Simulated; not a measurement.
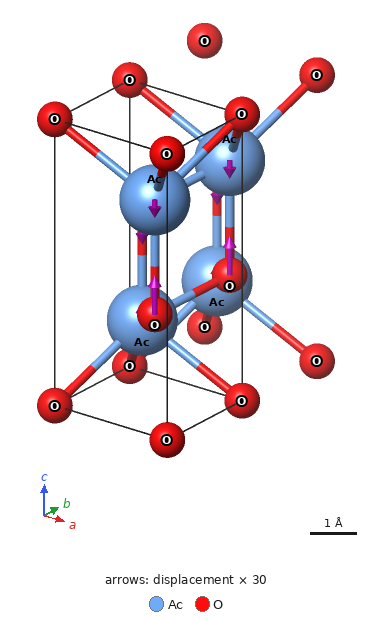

A relaxation of solid Ac$_{2}$O$_{3}$ (a generated structure, set up in P-3m1) (coarse preliminary run). The starting structure is drawn; purple arrows show the displacements (the part carried along by the change of the cell is left out), 30 times their true length.

The picture is a ball-and-stick view of the cell of the calculation, repeated 1 × 2 × 1 with one cell outlined, seen slightly off an axis.

All numbers below come from DFT PBE, scalar-relativistic, plane waves, PAW. Settings: plane-wave cutoff 600 eV; k-point mesh 6 × 6 × 4; occupations gaussian; smearing width 0.1 eV; no spin polarisation; cell relaxed at fixed volume; force threshold 0.03 eV/Å; at most 40 steps.

Q: Which element moves most?

A: Oxygen: up to 0.029 Å, against 0.014 Å for actinium.

Q: What did the optimiser do to the structure, and how much energy did it gain?

A: After 3 accepted moves (5 points after the start) the energy has fallen by 1.2 meV per atom. Largest force component: 0.13 eV/Å at the start, 0.0018 eV/Å at the end. The pressure goes from −2.75 to −2.37 GPa. The line search rejected the trial step at point 1 of the run. At 1 point the geometry stayed and the basis and grid were re-selected for the new cell (energy shift of less than 0.05 meV per atom at most each time). The largest moves relative to the cell, 0.029 Å, are those of O atoms. By element the largest moves are O 0.029 Å, Ac 0.014 Å. The drawn cell changes at constant volume: a = b 4.134 → 4.121 Å (−0.3 %), c 6.442 → 6.483 Å (+0.6 %). Near-neighbour distances that change, for instance: Ac–O 2.579 → 2.552 Å, Ac–O 2.868 → 2.875 Å. The space group stays P-3m1 (No. 164). Cost: 25 s on 2 threads of Arm Neoverse V2 (shared host), peak memory 0.61 GiB.
